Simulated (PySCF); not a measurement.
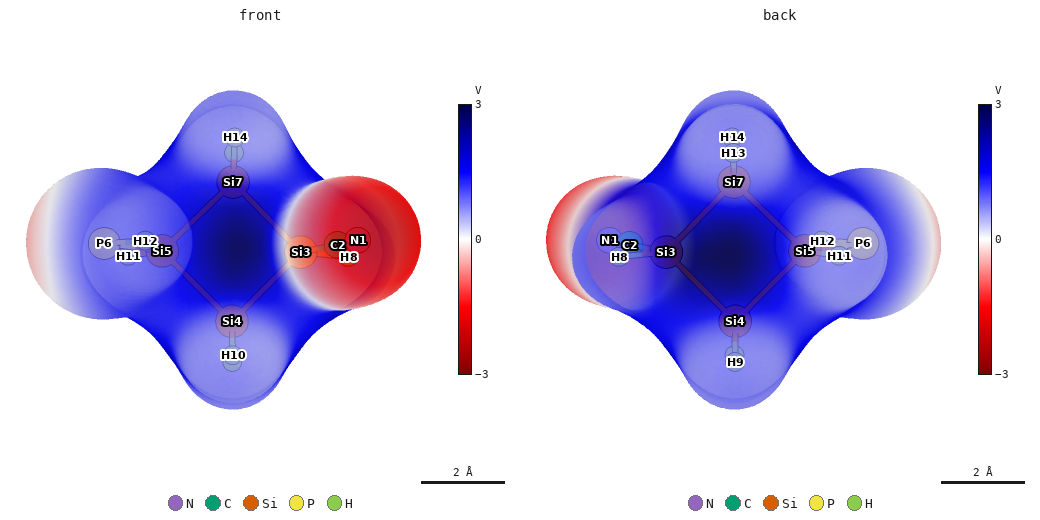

Figure. CH7NPSi4 (doublet). The molecular electrostatic potential painted on the density surface at 0.004 e/bohr³, seen from the front and from behind; the colour scale runs from red (negative) to blue (positive).

Geometry: GFN2-xTB.

Method: PySCF, UKS B3LYP, pcH-1 on C H N P Si, non-relativistic, mean-field spin-orbit, GIAO.

```xyz
14

N    -1.6489    1.2055   -3.1234
C    -1.6827    0.8092   -2.0469
Si   -1.6338    0.1596   -0.3008
Si   -0.2171   -1.7389   -0.1702
Si    1.3698   -0.4359    1.0849
P     3.3756   -0.2102    0.2740
Si   -0.1283    1.4479    1.0036
H    -3.0752    0.0908   -0.0151
H    -0.7915   -2.8969    0.5271
H     0.2420   -2.2955   -1.4464
H     1.5542   -0.9380    2.4580
H     2.9288    0.2278   -0.9641
H    -0.6631    1.8874    2.2990
H     0.3695    2.6868    0.3982
```

Question: Describe the electrostatic potential map.

Answer: The most negative region (about −2.0 V, or −46 kcal/mol for a unit charge) lies over N1, the most positive (about +2.9 V, or +67 kcal/mol for a unit charge) over Si3, Si4, Si5 and Si7. N1 is a likely acceptor of a hydrogen bond.

The PySCF run behind this (14 atoms in its input) took 2.4 min on one thread of Arm Neoverse V1, with a peak memory of 1.1 GiB. The host was shared, so the time is rough.
